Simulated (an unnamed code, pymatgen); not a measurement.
# Diffraction from HAuS2 with H on site 4 exchanged with S on site 2

Space group Pmn2_1 (no. 31), a = 3.5366 Å, b = 9.5921 Å, c = 5.4113 Å.

| site | atom | x | y | z |
| --- | --- | --- | --- | --- |
| 2a | Au | 0 | 0.7729 | 0.2806 |
| 2a | S | 0 | 0.1249 | 0.0045 |
| 2a | S | 0 | 0.3368 | 0.5547 |
| 2a | H | 1/2 | 0.7505 | 0.8453 |

A made-up structure: cell and coordinates come from a PBE relaxation of a made-up starting structure.

Simulated with pymatgen: kinematic powder X-ray diffraction, neutral independent atoms without anomalous dispersion, Lorentz-polarisation factor of an unpolarised beam without monochromator; no thermal factor.

Radiation: X-rays of λ = 0.8266 Å; lines of intensity 0.1 or more. Sites are counted in the order of the table. The series: H on site 4 exchanged with S on site 2. At x = 0.5 the mixed sites hold 0.5 S, 0.5 H (multiplicity 2); 0.5 H, 0.5 S (multiplicity 2), and the other members scale with x.

The cell is held, so positions stay and only intensities move (strongest line of each pattern = 100).

```
2θ (°)  hkl  x = 0   0.05   0.15    0.2    0.5
  4.94  010    7.0    6.7    5.9    5.5    3.4
  9.89  020   55.0   56.9   60.9   62.9   76.5
 10.06  011  100.0  100.0  100.0  100.0  100.0
 13.22  021    9.9    9.8    9.5    9.3    8.3
 14.31  110   21.1   21.3   21.8   22.0   23.3
 14.85  030    2.6    2.6    2.5    2.5    2.2
 16.05  101   29.3   30.4   32.6   33.8   41.9
 16.70  120    2.0    2.2    2.6    2.8    4.1
 16.80  111    3.5    3.5    3.4    3.3    3.0
 17.27  031   21.1   21.2   21.3   21.3   21.4
 17.57  002    6.0    6.4    7.1    7.5   10.2
 18.27  012    0.4    0.4    0.5    0.5    0.8
 18.89  121   39.4   40.7   43.4   44.9   54.2
 19.85  040    3.3    3.5    4.0    4.3    6.2
```

Among lines that reach an intensity of 2 and stay in both lists, at x = 0.5 120 rises most in proportion (2.0 to 4.1) and 010 falls most (7.0 to 3.4). Each list is scaled to its own strongest line, so a change of that line moves all others; ratios of lines are what counts.

The contrast between H and S is 15 electrons for X-rays and 6.59 fm for neutrons (-3.739 and 2.847 fm).

The same ends with neutrons of λ = 1.594 Å (isotropic B of 0.42 Å² (Au), 0.62 Å² (S) and 1.06 Å² (H)), 2θ from 5° to 50°, the lines of either list (24 at most); a dash means under 0.1:

| 2θ (°) | hkl | x = 0 | 0.5 |
| --- | --- | --- | --- |
| 9.53 | 010 | 4.0 | 1.3 |
| 19.13 | 020 | 9.1 | 46.5 |
| 19.47 | 011 | 100.0 | 100.0 |
| 25.66 | 021 | 14.1 | 5.6 |
| 27.80 | 110 | 16.9 | 22.9 |
| 28.87 | 030 | 0.9 | - |
| 31.23 | 101 | 3.9 | 30.2 |
| 32.52 | 120 | 0.9 | 12.8 |
| 32.73 | 111 | 6.8 | 3.1 |
| 33.66 | 031 | 24.9 | 25.0 |
| 34.26 | 002 | 0.8 | 6.0 |
| 35.64 | 012 | 0.3 | 3.2 |
| 36.89 | 121 | 6.0 | 36.2 |
| 38.82 | 040 | 0.3 | 4.0 |
| 39.27 | 130 | 30.6 | 18.0 |
| 39.53 | 022 | 4.1 | 11.6 |
| 42.63 | 041 | 3.2 | 5.8 |
| 43.05 | 131 | 10.6 | 11.4 |
| 44.68 | 112 | 62.0 | 53.4 |
| 45.40 | 032 | 2.6 | 10.1 |
| 47.35 | 140 | 5.7 | 10.2 |
| 47.96 | 122 | 2.3 | 0.3 |
| 49.09 | 050 | 0.2 | 2.0 |

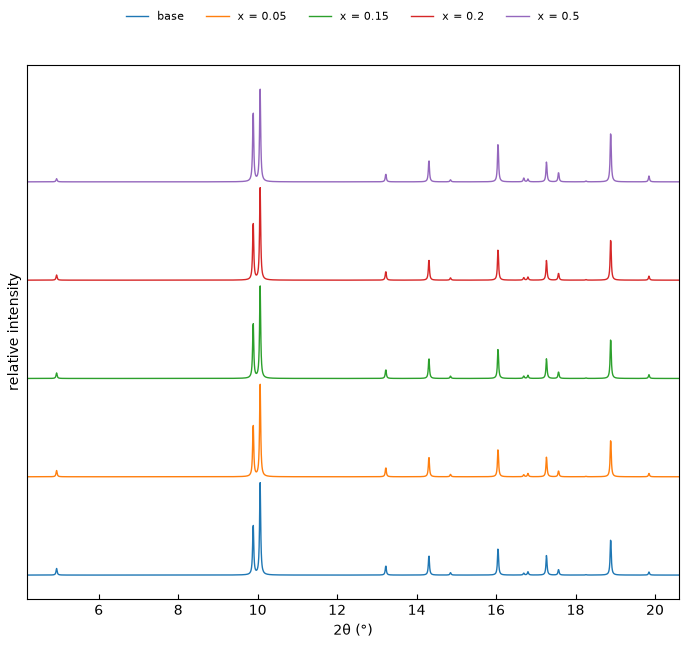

The series, stacked from the base upward.

Wall times in the study that this comes from, which may hold more runs than are used here (HAuS2), all on 4 threads of Intel Xeon Platinum 8559C (Emerald Rapids), shared host:

| program | run | level | atoms | k-mesh | cutoff | runs | wall time |
| --- | --- | --- | --- | --- | --- | --- | --- |
| pymatgen | X-ray powder pattern | – | – | – | – | 5 | 1.1 s each |
| pymatgen | neutron powder pattern | – | – | – | – | 2 | 1.1 to 1.2 s each |
| unnamed code | cell relaxation | PBE | 8 | 7×3×5 | 420 eV | 1 | 30 s |

[Logs are printed without paths, hosts, clocks, repeated set-up lines and the standing remarks that a program may print on its own settings, such as how far it seeks lower states.]

[A formula made up here can match a known compound.]
